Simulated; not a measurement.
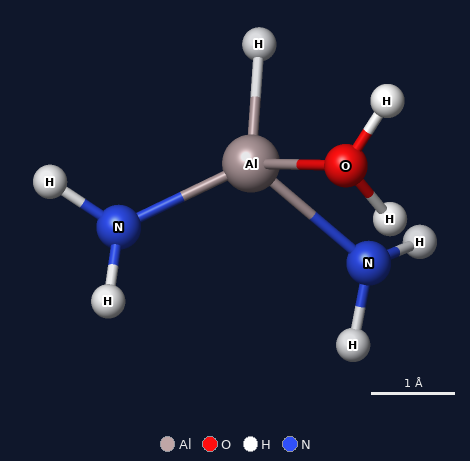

*The starting structure (ball-and-stick view, seen at a tilt). Sticks mark near contacts.*

Bond lengths as drawn: Al–H 1.60 Å, Al–N 1.80 to 1.93 Å, Al–O 1.97 Å, H–N 1.02 Å and H–O 0.96 to 1.13 Å.

Molecular dynamics, with input and output: AlN2H7O (part 1 of 4)

System: AlN2H7O.
Method: RKS PBE0-D4/cc-pVDZ.

It belongs to a series of runs on one base structure; here: dynamics from the highest image of the converged band.

Input:
```yaml
crystal:
  periodic: [false, false, false]
  atoms:
    - { symbol: Al, position_ang: [0.079999, 0.433174, -0.057399] }
    - { symbol: O, position_ang: [0.001627, 0.034826, 1.875385] }
    - { symbol: H, position_ang: [-0.802821, -0.349216, 2.244618] }
    - { symbol: "N", position_ang: [1.635748, -0.001576, -0.859285] }
    - { symbol: H, position_ang: [1.728609, -0.849181, -1.410656] }
    - { symbol: H, position_ang: [2.545753, 0.228915, -0.471848] }
    - { symbol: H, position_ang: [-1.304123, -0.023528, -0.709643] }
    - { symbol: "N", position_ang: [0.062741, 2.163931, 0.80322] }
    - { symbol: H, position_ang: [0.894376, 2.753174, 0.776616] }
    - { symbol: H, position_ang: [-0.73711, 2.772636, 0.633401] }
    - { symbol: H, position_ang: [-0.052298, 1.162346, 1.814893] }
basis:
  gaussian: { orbitals: cc-pVDZ }
hamiltonian:
  xc: pbe0
  dispersion: d4
md:
  timestep: 0.5
  n_steps: 200
  ensemble: nve
  temperature: 100.0
  initial_velocities: maxwell_boltzmann
  seed: 4539
```

Launched with:
```bash
dft run input.yaml --threads 2 --pin off --max-ram 3072MiB --backend cpu --events-out ev --progress --plain --runs-dir out
```

The program's output:
```
Engine: dft, aarch64-unknown-linux-gnu
Functional definition: PBE0
  parameter a = 0.25
  parameter kappa = 0.804
  parameter beta = 0.06672455060314922
  exchange = (1 - a)*pbe_x(kappa = kappa, mu = beta*pi^2/3) + a*exact_x
  correlation = pbe_c(beta = beta)
1022 factors; integrals over basis functions are off by at most 3.2e-4 eV
mean field evaluation 1: about -11719.6876 eV, gradient 7.9e1 eV
mean field evaluation 2: about -11707.2301 eV, gradient 1.1e2 eV
mean field evaluation 4: about -11731.4624 eV, gradient 5.6e0 eV
mean field evaluation 8: about -11731.5515 eV, gradient 8.3e-2 eV
mean field evaluation 16: about -11731.5515 eV, gradient 1.3e-5 eV
mean field -11731.55151226 eV, -431.1265661442 hartree, gradient 1.3e-5 eV, S^2 0.000000; 0 other end points of the search recorded, 0 dependent functions left out
the calculation of the forces begins
reference -11731.55154582 eV, -431.1265673776 hartree; 21, 21 occupied and 74, 74 virtual orbitals, 1022 factors
md step     0: t =     0.00 fs  T =   100.0 K  F+E_penalty+E_count = -11731.69935346 eV  E_kin = 0.116334 eV  conserved = -11731.58301947 eV  (26 SCF iters)
these checks for a lower state are left out or cut short: starts, cluster_reference, orbital_swaps, neighbouring_geometries, increment
1022 factors; integrals over basis functions are off by at most 3.2e-4 eV
mean field -11731.54910725 eV, -431.1264777618 hartree, gradient 2.0e-5 eV, S^2 0.000000; 0 other end points of the search recorded, 0 dependent functions left out
the calculation of the forces begins
reference -11731.54914082 eV, -431.1264789955 hartree; 21, 21 occupied and 74, 74 virtual orbitals, 1022 factors
md step     1: t =     0.50 fs  T =    98.0 K  F+E_penalty+E_count = -11731.69692814 eV  E_kin = 0.113969 eV  conserved = -11731.58295925 eV  (23 SCF iters)
[... from here on the SCF iterations and repeated set-up lines of each step are left out, up to the last step ...]
md step     2: t =     1.00 fs  T =    92.4 K  F+E_penalty+E_count = -11731.69030130 eV  E_kin = 0.107487 eV  conserved = -11731.58281459 eV  (23 SCF iters)
md step     3: t =     1.50 fs  T =    85.2 K  F+E_penalty+E_count = -11731.68171022 eV  E_kin = 0.099061 eV  conserved = -11731.58264885 eV  (23 SCF iters)
md step     4: t =     2.00 fs  T =    78.4 K  F+E_penalty+E_count = -11731.67373293 eV  E_kin = 0.091203 eV  conserved = -11731.58252962 eV  (23 SCF iters)
md step     5: t =     2.50 fs  T =    73.7 K  F+E_penalty+E_count = -11731.66823137 eV  E_kin = 0.085730 eV  conserved = -11731.58250155 eV  (23 SCF iters)
md step     6: t =     3.00 fs  T =    71.4 K  F+E_penalty+E_count = -11731.66565174 eV  E_kin = 0.083082 eV  conserved = -11731.58256944 eV  (23 SCF iters)
md step     7: t =     3.50 fs  T =    70.7 K  F+E_penalty+E_count = -11731.66494731 eV  E_kin = 0.082250 eV  conserved = -11731.58269744 eV  (23 SCF iters)
md step     8: t =     4.00 fs  T =    69.9 K  F+E_penalty+E_count = -11731.66413841 eV  E_kin = 0.081314 eV  conserved = -11731.58282405 eV  (23 SCF iters)
md step     9: t =     4.50 fs  T =    67.4 K  F+E_penalty+E_count = -11731.66127762 eV  E_kin = 0.078391 eV  conserved = -11731.58288644 eV  (23 SCF iters)
md step    10: t =     5.00 fs  T =    62.4 K  F+E_penalty+E_count = -11731.65542732 eV  E_kin = 0.072579 eV  conserved = -11731.58284813 eV  (23 SCF iters)
md step    11: t =     5.50 fs  T =    55.4 K  F+E_penalty+E_count = -11731.64721715 eV  E_kin = 0.064498 eV  conserved = -11731.58271897 eV  (23 SCF iters)
md step    12: t =     6.00 fs  T =    48.2 K  F+E_penalty+E_count = -11731.63867254 eV  E_kin = 0.056115 eV  conserved = -11731.58255727 eV  (23 SCF iters)
md step    13: t =     6.50 fs  T =    42.9 K  F+E_penalty+E_count = -11731.63230204 eV  E_kin = 0.049857 eV  conserved = -11731.58244504 eV  (23 SCF iters)
md step    14: t =     7.00 fs  T =    40.7 K  F+E_penalty+E_count = -11731.62983557 eV  E_kin = 0.047392 eV  conserved = -11731.58244403 eV  (22 SCF iters)
md step    15: t =     7.50 fs  T =    41.9 K  F+E_penalty+E_count = -11731.63128338 eV  E_kin = 0.048725 eV  conserved = -11731.58255867 eV  (23 SCF iters)
md step    16: t =     8.00 fs  T =    44.8 K  F+E_penalty+E_count = -11731.63487315 eV  E_kin = 0.052141 eV  conserved = -11731.58273195 eV  (23 SCF iters)
md step    17: t =     8.50 fs  T =    47.3 K  F+E_penalty+E_count = -11731.63792079 eV  E_kin = 0.055042 eV  conserved = -11731.58287883 eV  (23 SCF iters)
md step    18: t =     9.00 fs  T =    47.5 K  F+E_penalty+E_count = -11731.63813608 eV  E_kin = 0.055204 eV  conserved = -11731.58293255 eV  (23 SCF iters)
md step    19: t =     9.50 fs  T =    44.5 K  F+E_penalty+E_count = -11731.63466071 eV  E_kin = 0.051786 eV  conserved = -11731.58287507 eV  (23 SCF iters)
md step    20: t =    10.00 fs  T =    39.2 K  F+E_penalty+E_count = -11731.62836256 eV  E_kin = 0.045623 eV  conserved = -11731.58273941 eV  (23 SCF iters)
md step    21: t =    10.50 fs  T =    33.3 K  F+E_penalty+E_count = -11731.62133721 eV  E_kin = 0.038748 eV  conserved = -11731.58258884 eV  (23 SCF iters)
md step    22: t =    11.00 fs  T =    28.7 K  F+E_penalty+E_count = -11731.61592571 eV  E_kin = 0.033438 eV  conserved = -11731.58248750 eV  (27 SCF iters)
md step    23: t =    11.50 fs  T =    26.9 K  F+E_penalty+E_count = -11731.61371149 eV  E_kin = 0.031237 eV  conserved = -11731.58247421 eV  (23 SCF iters)
md step    24: t =    12.00 fs  T =    27.8 K  F+E_penalty+E_count = -11731.61490876 eV  E_kin = 0.032360 eV  conserved = -11731.58254893 eV  (23 SCF iters)
md step    25: t =    12.50 fs  T =    30.7 K  F+E_penalty+E_count = -11731.61835738 eV  E_kin = 0.035682 eV  conserved = -11731.58267570 eV  (23 SCF iters)
md step    26: t =    13.00 fs  T =    33.8 K  F+E_penalty+E_count = -11731.62208499 eV  E_kin = 0.039287 eV  conserved = -11731.58279832 eV  (23 SCF iters)
md step    27: t =    13.50 fs  T =    35.5 K  F+E_penalty+E_count = -11731.62418931 eV  E_kin = 0.041327 eV  conserved = -11731.58286249 eV  (24 SCF iters)
md step    28: t =    14.00 fs  T =    35.1 K  F+E_penalty+E_count = -11731.62368833 eV  E_kin = 0.040851 eV  conserved = -11731.58283781 eV  (24 SCF iters)
md step    29: t =    14.50 fs  T =    32.9 K  F+E_penalty+E_count = -11731.62099152 eV  E_kin = 0.038259 eV  conserved = -11731.58273213 eV  (23 SCF iters)
md step    30: t =    15.00 fs  T =    30.2 K  F+E_penalty+E_count = -11731.61776480 eV  E_kin = 0.035172 eV  conserved = -11731.58259255 eV  (23 SCF iters)
md step    31: t =    15.50 fs  T =    29.0 K  F+E_penalty+E_count = -11731.61618968 eV  E_kin = 0.033703 eV  conserved = -11731.58248643 eV  (23 SCF iters)
md step    32: t =    16.00 fs  T =    30.5 K  F+E_penalty+E_count = -11731.61792065 eV  E_kin = 0.035453 eV  conserved = -11731.58246748 eV  (23 SCF iters)
md step    33: t =    16.50 fs  T =    35.0 K  F+E_penalty+E_count = -11731.62326185 eV  E_kin = 0.040717 eV  conserved = -11731.58254521 eV  (23 SCF iters)
md step    34: t =    17.00 fs  T =    41.6 K  F+E_penalty+E_count = -11731.63102163 eV  E_kin = 0.048342 eV  conserved = -11731.58267913 eV  (23 SCF iters)
md step    35: t =    17.50 fs  T =    48.4 K  F+E_penalty+E_count = -11731.63913111 eV  E_kin = 0.056329 eV  conserved = -11731.58280246 eV  (23 SCF iters)
md step    36: t =    18.00 fs  T =    54.0 K  F+E_penalty+E_count = -11731.64567010 eV  E_kin = 0.062811 eV  conserved = -11731.58285874 eV  (23 SCF iters)
md step    37: t =    18.50 fs  T =    57.5 K  F+E_penalty+E_count = -11731.64974286 eV  E_kin = 0.066914 eV  conserved = -11731.58282884 eV  (23 SCF iters)
md step    38: t =    19.00 fs  T =    59.4 K  F+E_penalty+E_count = -11731.65178607 eV  E_kin = 0.069050 eV  conserved = -11731.58273576 eV  (23 SCF iters)
md step    39: t =    19.50 fs  T =    60.7 K  F+E_penalty+E_count = -11731.65322356 eV  E_kin = 0.070594 eV  conserved = -11731.58262980 eV  (23 SCF iters)
md step    40: t =    20.00 fs  T =    62.9 K  F+E_penalty+E_count = -11731.65569070 eV  E_kin = 0.073127 eV  conserved = -11731.58256381 eV  (22 SCF iters)
md step    41: t =    20.50 fs  T =    66.7 K  F+E_penalty+E_count = -11731.66021014 eV  E_kin = 0.077640 eV  conserved = -11731.58257026 eV  (23 SCF iters)
md step    42: t =    21.00 fs  T =    72.2 K  F+E_penalty+E_count = -11731.66668043 eV  E_kin = 0.084031 eV  conserved = -11731.58264900 eV  (23 SCF iters)
md step    43: t =    21.50 fs  T =    78.3 K  F+E_penalty+E_count = -11731.67387533 eV  E_kin = 0.091106 eV  conserved = -11731.58276887 eV  (23 SCF iters)
md step    44: t =    22.00 fs  T =    83.4 K  F+E_penalty+E_count = -11731.67992817 eV  E_kin = 0.097046 eV  conserved = -11731.58288171 eV  (23 SCF iters)
md step    45: t =    22.50 fs  T =    86.1 K  F+E_penalty+E_count = -11731.68308672 eV  E_kin = 0.100146 eV  conserved = -11731.58294096 eV  (23 SCF iters)
md step    46: t =    23.00 fs  T =    85.5 K  F+E_penalty+E_count = -11731.68244259 eV  E_kin = 0.099523 eV  conserved = -11731.58291951 eV  (26 SCF iters)
md step    47: t =    23.50 fs  T =    82.1 K  F+E_penalty+E_count = -11731.67835489 eV  E_kin = 0.095534 eV  conserved = -11731.58282079 eV  (23 SCF iters)
md step    48: t =    24.00 fs  T =    77.1 K  F+E_penalty+E_count = -11731.67238386 eV  E_kin = 0.089702 eV  conserved = -11731.58268171 eV  (23 SCF iters)
md step    49: t =    24.50 fs  T =    72.3 K  F+E_penalty+E_count = -11731.66670720 eV  E_kin = 0.084147 eV  conserved = -11731.58255990 eV  (23 SCF iters)
md step    50: t =    25.00 fs  T =    69.4 K  F+E_penalty+E_count = -11731.66322350 eV  E_kin = 0.080716 eV  conserved = -11731.58250755 eV  (23 SCF iters)
md step    51: t =    25.50 fs  T =    68.9 K  F+E_penalty+E_count = -11731.66275119 eV  E_kin = 0.080208 eV  conserved = -11731.58254320 eV  (23 SCF iters)
md step    52: t =    26.00 fs  T =    70.6 K  F+E_penalty+E_count = -11731.66474666 eV  E_kin = 0.082106 eV  conserved = -11731.58264105 eV  (23 SCF iters)
md step    53: t =    26.50 fs  T =    73.0 K  F+E_penalty+E_count = -11731.66769911 eV  E_kin = 0.084953 eV  conserved = -11731.58274650 eV  (23 SCF iters)
md step    54: t =    27.00 fs  T =    74.9 K  F+E_penalty+E_count = -11731.66996843 eV  E_kin = 0.087162 eV  conserved = -11731.58280690 eV  (23 SCF iters)
md step    55: t =    27.50 fs  T =    75.5 K  F+E_penalty+E_count = -11731.67059790 eV  E_kin = 0.087800 eV  conserved = -11731.58279827 eV  (23 SCF iters)
md step    56: t =    28.00 fs  T =    74.8 K  F+E_penalty+E_count = -11731.66969498 eV  E_kin = 0.086962 eV  conserved = -11731.58273339 eV  (23 SCF iters)
md step    57: t =    28.50 fs  T =    73.6 K  F+E_penalty+E_count = -11731.66824449 eV  E_kin = 0.085593 eV  conserved = -11731.58265135 eV  (23 SCF iters)
md step    58: t =    29.00 fs  T =    73.0 K  F+E_penalty+E_count = -11731.66750956 eV  E_kin = 0.084913 eV  conserved = -11731.58259635 eV  (24 SCF iters)
md step    59: t =    29.50 fs  T =    73.7 K  F+E_penalty+E_count = -11731.66835072 eV  E_kin = 0.085755 eV  conserved = -11731.58259566 eV  (24 SCF iters)
md step    60: t =    30.00 fs  T =    75.8 K  F+E_penalty+E_count = -11731.67079802 eV  E_kin = 0.088150 eV  conserved = -11731.58264833 eV  (23 SCF iters)
md step    61: t =    30.50 fs  T =    78.5 K  F+E_penalty+E_count = -11731.67405400 eV  E_kin = 0.091325 eV  conserved = -11731.58272923 eV  (24 SCF iters)
md step    62: t =    31.00 fs  T =    80.9 K  F+E_penalty+E_count = -11731.67687952 eV  E_kin = 0.094077 eV  conserved = -11731.58280218 eV  (23 SCF iters)
md step    63: t =    31.50 fs  T =    81.9 K  F+E_penalty+E_count = -11731.67815524 eV  E_kin = 0.095319 eV  conserved = -11731.58283607 eV  (23 SCF iters)
md step    64: t =    32.00 fs  T =    81.3 K  F+E_penalty+E_count = -11731.67737143 eV  E_kin = 0.094555 eV  conserved = -11731.58281595 eV  (23 SCF iters)
md step    65: t =    32.50 fs  T =    79.2 K  F+E_penalty+E_count = -11731.67486275 eV  E_kin = 0.092115 eV  conserved = -11731.58274817 eV  (23 SCF iters)
md step    66: t =    33.00 fs  T =    76.5 K  F+E_penalty+E_count = -11731.67169976 eV  E_kin = 0.089039 eV  conserved = -11731.58266077 eV  (22 SCF iters)
md step    67: t =    33.50 fs  T =    74.5 K  F+E_penalty+E_count = -11731.66924810 eV  E_kin = 0.086655 eV  conserved = -11731.58259351 eV  (23 SCF iters)
md step    68: t =    34.00 fs  T =    73.9 K  F+E_penalty+E_count = -11731.66854846 eV  E_kin = 0.085968 eV  conserved = -11731.58258056 eV  (23 SCF iters)
md step    69: t =    34.50 fs  T =    74.9 K  F+E_penalty+E_count = -11731.66979575 eV  E_kin = 0.087166 eV  conserved = -11731.58263015 eV  (27 SCF iters)
md step    70: t =    35.00 fs  T =    76.9 K  F+E_penalty+E_count = -11731.67221409 eV  E_kin = 0.089496 eV  conserved = -11731.58271826 eV  (23 SCF iters)
md step    71: t =    35.50 fs  T =    78.8 K  F+E_penalty+E_count = -11731.67442883 eV  E_kin = 0.091629 eV  conserved = -11731.58280030 eV  (23 SCF iters)
md step    72: t =    36.00 fs  T =    79.4 K  F+E_penalty+E_count = -11731.67515443 eV  E_kin = 0.092320 eV  conserved = -11731.58283471 eV  (23 SCF iters)
md step    73: t =    36.50 fs  T =    78.3 K  F+E_penalty+E_count = -11731.67383882 eV  E_kin = 0.091035 eV  conserved = -11731.58280341 eV  (23 SCF iters)
md step    74: t =    37.00 fs  T =    75.8 K  F+E_penalty+E_count = -11731.67094926 eV  E_kin = 0.088230 eV  conserved = -11731.58271892 eV  (23 SCF iters)
md step    75: t =    37.50 fs  T =    73.2 K  F+E_penalty+E_count = -11731.66778568 eV  E_kin = 0.085169 eV  conserved = -11731.58261667 eV  (23 SCF iters)
md step    76: t =    38.00 fs  T =    71.7 K  F+E_penalty+E_count = -11731.66593311 eV  E_kin = 0.083395 eV  conserved = -11731.58253859 eV  (23 SCF iters)
md step    77: t =    38.50 fs  T =    72.3 K  F+E_penalty+E_count = -11731.66660961 eV  E_kin = 0.084095 eV  conserved = -11731.58251483 eV  (23 SCF iters)
md step    78: t =    39.00 fs  T =    75.3 K  F+E_penalty+E_count = -11731.67019095 eV  E_kin = 0.087638 eV  conserved = -11731.58255326 eV  (23 SCF iters)
md step    79: t =    39.50 fs  T =    80.3 K  F+E_penalty+E_count = -11731.67608323 eV  E_kin = 0.093444 eV  conserved = -11731.58263890 eV  (23 SCF iters)
md step    80: t =    40.00 fs  T =    86.1 K  F+E_penalty+E_count = -11731.68295148 eV  E_kin = 0.100209 eV  conserved = -11731.58274273 eV  (23 SCF iters)
md step    81: t =    40.50 fs  T =    91.4 K  F+E_penalty+E_count = -11731.68917751 eV  E_kin = 0.106346 eV  conserved = -11731.58283180 eV  (23 SCF iters)
md step    82: t =    41.00 fs  T =    95.0 K  F+E_penalty+E_count = -11731.69338383 eV  E_kin = 0.110506 eV  conserved = -11731.58287811 eV  (23 SCF iters)
md step    83: t =    41.50 fs  T =    96.3 K  F+E_penalty+E_count = -11731.69487543 eV  E_kin = 0.112009 eV  conserved = -11731.58286669 eV  (23 SCF iters)
md step    84: t =    42.00 fs  T =    95.5 K  F+E_penalty+E_count = -11731.69386561 eV  E_kin = 0.111062 eV  conserved = -11731.58280320 eV  (23 SCF iters)
md step    85: t =    42.50 fs  T =    93.4 K  F+E_penalty+E_count = -11731.69137235 eV  E_kin = 0.108656 eV  conserved = -11731.58271598 eV  (23 SCF iters)
md step    86: t =    43.00 fs  T =    91.2 K  F+E_penalty+E_count = -11731.68876863 eV  E_kin = 0.106123 eV  conserved = -11731.58264571 eV  (24 SCF iters)
md step    87: t =    43.50 fs  T =    89.9 K  F+E_penalty+E_count = -11731.68715415 eV  E_kin = 0.104529 eV  conserved = -11731.58262476 eV  (23 SCF iters)
md step    88: t =    44.00 fs  T =    89.6 K  F+E_penalty+E_count = -11731.68686168 eV  E_kin = 0.104202 eV  conserved = -11731.58265927 eV  (22 SCF iters)
md step    89: t =    44.50 fs  T =    89.9 K  F+E_penalty+E_count = -11731.68736574 eV  E_kin = 0.104639 eV  conserved = -11731.58272668 eV  (22 SCF iters)
md step    90: t =    45.00 fs  T =    90.1 K  F+E_penalty+E_count = -11731.68763007 eV  E_kin = 0.104841 eV  conserved = -11731.58278924 eV  (23 SCF iters)
md step    91: t =    45.50 fs  T =    89.3 K  F+E_penalty+E_count = -11731.68668651 eV  E_kin = 0.103872 eV  conserved = -11731.58281474 eV  (23 SCF iters)
md step    92: t =    46.00 fs  T =    87.1 K  F+E_penalty+E_count = -11731.68413416 eV  E_kin = 0.101343 eV  conserved = -11731.58279150 eV  (23 SCF iters)
md step    93: t =    46.50 fs  T =    83.9 K  F+E_penalty+E_count = -11731.68032338 eV  E_kin = 0.097591 eV  conserved = -11731.58273202 eV  (25 SCF iters)
md step    94: t =    47.00 fs  T =    80.4 K  F+E_penalty+E_count = -11731.67616645 eV  E_kin = 0.093502 eV  conserved = -11731.58266445 eV  (23 SCF iters)
md step    95: t =    47.50 fs  T =    77.4 K  F+E_penalty+E_count = -11731.67270668 eV  E_kin = 0.090090 eV  conserved = -11731.58261690 eV  (22 SCF iters)
md step    96: t =    48.00 fs  T =    75.7 K  F+E_penalty+E_count = -11731.67068346 eV  E_kin = 0.088079 eV  conserved = -11731.58260430 eV  (22 SCF iters)
md step    97: t =    48.50 fs  T =    75.4 K  F+E_penalty+E_count = -11731.67029477 eV  E_kin = 0.087670 eV  conserved = -11731.58262503 eV  (23 SCF iters)
md step    98: t =    49.00 fs  T =    76.1 K  F+E_penalty+E_count = -11731.67121994 eV  E_kin = 0.088555 eV  conserved = -11731.58266483 eV  (23 SCF iters)
md step    99: t =    49.50 fs  T =    77.5 K  F+E_penalty+E_count = -11731.67284068 eV  E_kin = 0.090136 eV  conserved = -11731.58270443 eV  (22 SCF iters)
md step   100: t =    50.00 fs  T =    78.9 K  F+E_penalty+E_count = -11731.67454393 eV  E_kin = 0.091817 eV  conserved = -11731.58272702 eV  (23 SCF iters)
md step   101: t =    50.50 fs  T =    80.2 K  F+E_penalty+E_count = -11731.67598733 eV  E_kin = 0.093263 eV  conserved = -11731.58272476 eV  (23 SCF iters)
md step   102: t =    51.00 fs  T =    81.2 K  F+E_penalty+E_count = -11731.67721443 eV  E_kin = 0.094509 eV  conserved = -11731.58270500 eV  (23 SCF iters)
md step   103: t =    51.50 fs  T =    82.4 K  F+E_penalty+E_count = -11731.67853559 eV  E_kin = 0.095847 eV  conserved = -11731.58268842 eV  (24 SCF iters)
md step   104: t =    52.00 fs  T =    83.8 K  F+E_penalty+E_count = -11731.68021142 eV  E_kin = 0.097515 eV  conserved = -11731.58269592 eV  (24 SCF iters)
md step   105: t =    52.50 fs  T =    85.5 K  F+E_penalty+E_count = -11731.68213923 eV  E_kin = 0.099408 eV  conserved = -11731.58273158 eV  (24 SCF iters)
```

The PBE0-D4/cc-pVDZ dynamics run behind this (11 atoms in its input) needed 6.3 min of wall time on 2 threads of Arm Neoverse V2, with a peak memory of 0.19 GiB. The host was shared, so the time is rough. The program was a development build.
